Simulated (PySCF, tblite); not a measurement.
# C₄H₃FSe: bond homolysis, part 3 of 3

tblite 0.8.0 and PySCF 2.14.0. Atoms count from 0. Earlier steps stand in the parts before.

### 19 Vibrational analysis with GFN2-xTB

Job settings and geometry (Å):

```
{"job": {"kind": "ir", "xc": "GFN2-xTB", "basis": "xTB"}, "charge": 0, "multiplicity": 2}
F     -1.666819    -1.529497    -0.053281
C     -0.785497    -0.525161    -0.035343
C      0.606597    -0.716359     0.022129
C      1.402628     0.327565     0.036981
Se     0.315908     1.920544    -0.031863
C     -1.155608     0.783716    -0.070937
H      2.469276     0.409687     0.076196
H     -2.163913     1.153255    -0.118085
```

The log of the run:

```text
mode    cm-1     km/mol
  1     225.6      0.94
  2     341.2      2.23
  3     343.5      0.61
  4     371.1      0.47
  5     482.0     15.17
  6     534.3      5.77
  7     617.0      7.76
  8     679.9      1.11
  9     711.8     42.67
 10     736.9     10.49
 11     917.1     66.15
 12    1038.0     29.30
 13    1071.4     52.33
 14    1323.5     84.89
 15    1465.0     36.64
 16    1580.9    108.57
 17    3120.2      2.20
 18    3158.8      0.06
ZPE 111.958  H(298)-E 128.821  G(298)-E 31.410 kJ/mol  S 326.72 J/(mol K)
```

Which atoms move in the most intense modes:

```tsv
cm⁻¹	km/mol	atoms
482	15.2	C3 56 %, F0 16 %
712	42.7	H7 53 %, H6 32 %
917	66.2	C2 32 %, H6 25 %, F0 16 %, C5 15 %
1038	29.3	H6 65 %, C2 11 %
1071	52.3	H7 66 %, C5 18 %
1324	84.9	C1 64 %, C2 17 %
1465	36.6	C1 50 %, C5 30 %
1581	108.6	C2 51 %, C3 30 %, C1 11 %
```

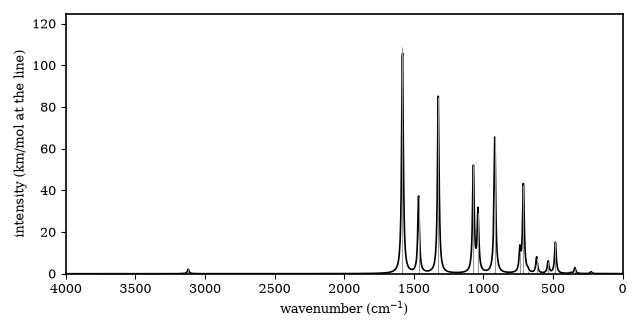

The infrared spectrum from these modes, unscaled. Lines are broadened to a width of 14 cm⁻¹ (Lorentzian).

### 20 Geometry optimisation at PBE0-D3(BJ)/def2-SVP

This step treats C4H2FSe radical, labelled `Fc1[c]c[se]c1` (the label fixes atoms and charge, not where charge and spin sit).

The job, as its differences from that of step 19:

```diff
@@ -1,2 +1,2 @@
-{"job": {"kind": "ir", "xc": "GFN2-xTB", "basis": "xTB"}, "charge": 0, "multiplicity": 2}
+{"job": {"xc": "PBE0", "basis": "def2-SVP", "d3": "d3bj", "grid": 1, "kind": "geom"}, "charge": 0, "multiplicity": 2}
 F     -1.666819    -1.529497    -0.053281
```

The log of the run:

```text
step   0  E = -2653.86928085  max force = 0.031994
step   1  E = -2653.86212709  max force = 0.032613
step   2  E = -2653.86927662  max force = 0.017785
step   3  E = -2653.87136246  max force = 0.004254
step   4  E = -2653.87148506  max force = 0.001296
step   5  E = -2653.87149804  max force = 0.000693
step   6  E = -2653.87150013  max force = 0.000103
optimisation converged
```

Wall time 76 s (1 thread of Intel Xeon Platinum 8375C at 2.90GHz, shared host).

Step by step: (the energy doesn't fall at every step)

```tsv
step	energy from step 0 (eV)	largest force component (eV/Å)
0	0.0000	1.6452
1	0.1947	1.6770
2	0.0001	0.9145
3	-0.0566	0.2187
4	-0.0600	0.0666
5	-0.0603	0.0356
6	-0.0604	0.0053
```

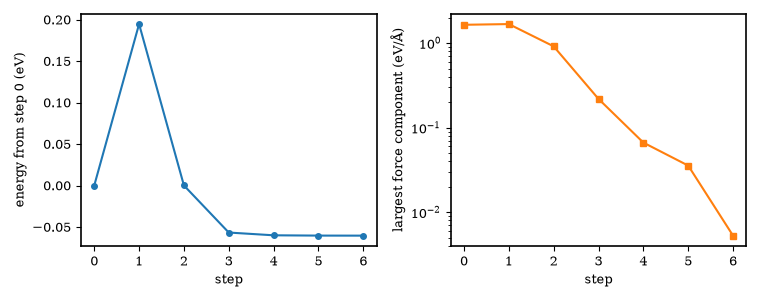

Energy and force, step by step.

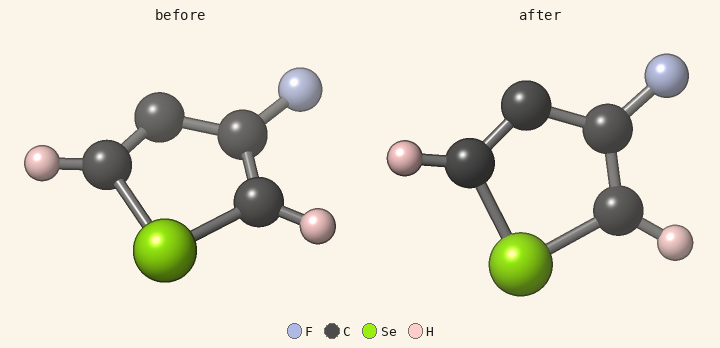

Before and after, at one scale.

Distances of close pairs at the start and the end, largest changes first:

```tsv
bond	before (Å)	after (Å)	change (Å)
C3–Se4	1.930	1.880	-0.049
C2–C3	1.313	1.342	+0.029
C3–H6	1.071	1.089	+0.018
C5–H7	1.075	1.089	+0.014
F0–C1	1.336	1.323	-0.013
C1–C2	1.406	1.417	+0.011
C1–C5	1.361	1.365	+0.004
Se4–C5	1.860	1.859	-0.001
```

The final coordinates are the input of the step that follows.

```tsv
at the end point	value
point group (found at 0.08 Å tolerance)	Cs
rotational constants (GHz, main isotopes)	6.913, 1.676, 1.349
dipole moment (D)	1.73
⟨S²⟩	0.762
```

### 21 Single point (C4H2FSe radical, Fc1[c]c[se]c1): M06-2X/def2-TZVP

Geometry: PBE0-D3(BJ)/def2-SVP.

Job settings and geometry (Å):

```
{"job": {"kind": "sp", "xc": "M06-2X", "basis": "def2-TZVP", "grid": 3}, "charge": 0, "multiplicity": 2}
F     -1.747157    -1.307985     0.672162
C     -0.838366    -0.433299     0.272674
C      0.526231    -0.530522     0.641291
C      1.386210     0.397613     0.195202
Se     0.430824     1.626951    -0.859087
C     -1.109268     0.641122    -0.523885
H      2.457482     0.505698     0.357884
H     -2.079767     0.922355    -0.930886
```

The log of the run:

```text
coarse grid: 38296 points
cycle   1  E = -2654.8811016434  dE =  4.136e-01  |g| = 3.389e-01  |ddm| = 1.974e+00
cycle   2  E = -2654.8970050819  dE = -1.590e-02  |g| = 3.369e-01  |ddm| = 4.650e-01
cycle   3  E = -2654.9294926317  dE = -3.249e-02  |g| = 5.089e-02  |ddm| = 2.173e-01
cycle   4  E = -2654.9310527722  dE = -1.560e-03  |g| = 2.632e-02  |ddm| = 6.160e-02
cycle   5  E = -2654.9315523644  dE = -4.996e-04  |g| = 1.313e-02  |ddm| = 3.138e-02
cycle   6  E = -2654.9317397015  dE = -1.873e-04  |g| = 5.917e-03  |ddm| = 2.289e-02
cycle   7  E = -2654.9317869456  dE = -4.724e-05  |g| = 3.004e-03  |ddm| = 1.203e-02
cycle   8  E = -2654.9317965571  dE = -9.612e-06  |g| = 1.190e-03  |ddm| = 4.903e-03
final grid: 110776 points
cycle   9  E = -2654.9317289118  dE = -8.944e-06  |g| = 1.955e-03  |ddm| = 1.334e-02
cycle  10  E = -2654.9317287011  dE =  2.107e-07  |g| = 2.372e-03  |ddm| = 4.019e-03
cycle  11  E = -2654.9317317213  dE = -3.020e-06  |g| = 4.109e-04  |ddm| = 2.018e-03
cycle  12  E = -2654.9317319592  dE = -2.379e-07  |g| = 2.839e-04  |ddm| = 6.324e-04
cycle  13  E = -2654.9317321671  dE = -2.078e-07  |g| = 1.541e-04  |ddm| = 7.278e-04
cycle  14  E = -2654.9317322422  dE = -7.512e-08  |g| = 7.055e-05  |ddm| = 5.243e-04
cycle  15  E = -2654.9317322576  dE = -1.540e-08  |g| = 3.691e-05  |ddm| = 3.094e-04
cycle  16  E = -2654.9317322587  dE = -1.153e-09  |g| = 9.228e-06  |ddm| = 5.798e-05
converged SCF energy = -2654.9317322587
```

Run time: 57 s. Hardware: 1 thread of Intel Xeon Platinum 8375C at 2.90GHz, shared host; peak memory 0.76 GiB.

### 22 Bond homolysis: M06-2X/def2-TZVP

This step combines the energies above: geometries from PBE0-D3(BJ)/def2-SVP, zero-point and thermal terms from GFN2-xTB.

Job settings and geometry (Å):

```
{"job": {"kind": "bd", "cap": 8, "geom": {"xc": "PBE0", "basis": "def2-SVP", "d3": "d3bj", "grid": 1}, "level": {"xc": "M06-2X", "basis": "def2-TZVP", "grid": 3}}, "charge": 0, "multiplicity": 1}
F     -1.661187    -1.520366    -0.042558
C     -0.785168    -0.520757    -0.026042
C      0.616447    -0.779636     0.037762
C      1.374902     0.354222     0.044109
Se     0.333264     1.887148    -0.032916
C     -1.159421     0.789701    -0.070777
H      1.022499    -1.791330     0.076677
H      2.461145     0.419584     0.086102
H     -2.175525     1.175028    -0.120752
```

Output (the driver's rows laid out field by field):

```text
homolysis bond by bond, M06-2X/def2-TZVP // PBE0-D3(BJ)/def2-SVP

row 1
  atoms                   5 8
  elements                C H
  length                  1.0879
  fragments               formula C4H2FSe, charge 0, multiplicity 2, smiles Fc1[c][se]cc1, kept yes, pieces 1, point_group Cs, largest_spin C 1.041; formula H, charge 0, multiplicity 2, smiles [H], kept yes, pieces 1
  electronic              521.93
  zero_kelvin             489.97
  enthalpy                496.47
  free_energy             459.8

row 2
  atoms                   3 7
  elements                C H
  length                  1.089
  fragments               formula C4H2FSe, charge 0, multiplicity 2, smiles Fc1c[c][se]c1, kept yes, pieces 1, point_group Cs, largest_spin C 1.03; formula H, charge 0, multiplicity 2, smiles [H], kept yes, pieces 1
  electronic              511.53
  zero_kelvin             479.26
  enthalpy                485.83
  free_energy             449.16

row 3
  atoms                   0 1
  elements                F C
  length                  1.3292
  fragments               formula F, charge 0, multiplicity 2, smiles [F], kept yes, pieces 1; formula C4H3Se, charge 0, multiplicity 2, smiles [c]1cc[se]c1, kept yes, pieces 1, point_group Cs, largest_spin C 0.981
  electronic              531.49
  zero_kelvin             518.61
  enthalpy                523.01
  free_energy             478.83

row 4
  atoms                   2 6
  elements                C H
  length                  1.0908
  fragments               formula C4H2FSe, charge 0, multiplicity 2, smiles Fc1[c]c[se]c1, kept yes, pieces 1, point_group Cs, largest_spin C 0.979; formula H, charge 0, multiplicity 2, smiles [H], kept yes, pieces 1
  electronic              504.48
  zero_kelvin             471.29
  enthalpy                477.88
  free_energy             441.34
```

It took 8.3 min on 1 thread of Intel Xeon Platinum 8375C at 2.90GHz, shared host; peak memory 0.76 GiB.

Some single points behind these values are not shown above.

Dissociation energies (kJ/mol, gas phase, 298 K for the thermal columns):

```tsv
bond	fragments	electronic	enthalpy	free energy
C5–H8	Fc1[c][se]cc1 + [H]	521.9	496.5	459.8
C3–H7	Fc1c[c][se]c1 + [H]	511.5	485.8	449.2
F0–C1	[F] + [c]1cc[se]c1	531.5	523.0	478.8
C2–H6	Fc1[c]c[se]c1 + [H]	504.5	477.9	441.3
```

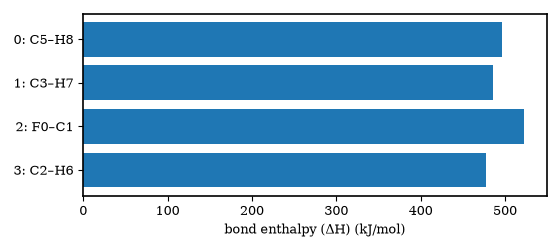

Dissociation energies, as enthalpies.

### 23 Summary of results

The summary covers parts 1 to 3.

| quantity | value |
| --- | --- |
| strongest single infrared mode (GFN2-xTB) | 1371 cm⁻¹, 89 km/mol |
| zero-point energy (GFN2-xTB) | 34.7 kcal/mol |
| point group | Cs |
| rotational constants (main isotopes) | 6.50, 1.67, 1.33 GHz |
| surface potential, least and greatest | -0.71 V and 1.33 V |
| bond enthalpy (ΔH), C5–H8 (M06-2X/def2-TZVP) | 496.5 kJ/mol |
| bond enthalpy (ΔH), C3–H7 (M06-2X/def2-TZVP) | 485.8 kJ/mol |
| bond enthalpy (ΔH), F0–C1 (M06-2X/def2-TZVP) | 523.0 kJ/mol |
| bond enthalpy (ΔH), C2–H6 (M06-2X/def2-TZVP) | 477.9 kJ/mol |

What this shows: All 21 modes are real, so the xTB geometry is a minimum. The strongest single mode, at 1371 cm⁻¹, moves mainly C1. GFN2-xTB is a fitted tight-binding method: band positions and strengths are rough. Its intensities can rank the bands wrongly. Over 3 steps the energy fell by 0.024 eV; of the close pairs, C2–H6 changed most, 1.076 to 1.091 Å (PBE0/def2-SVP). No frequency check was run at this level, so the end point may be a saddle. Steps that list no spin-orbit terms leave them out, which matters at and beside the heavy atoms. At M06-2X/def2-TZVP the bond enthalpy (ΔH) runs from 477.9 kJ/mol (C2–H6) to 523.0 kJ/mol (F0–C1).
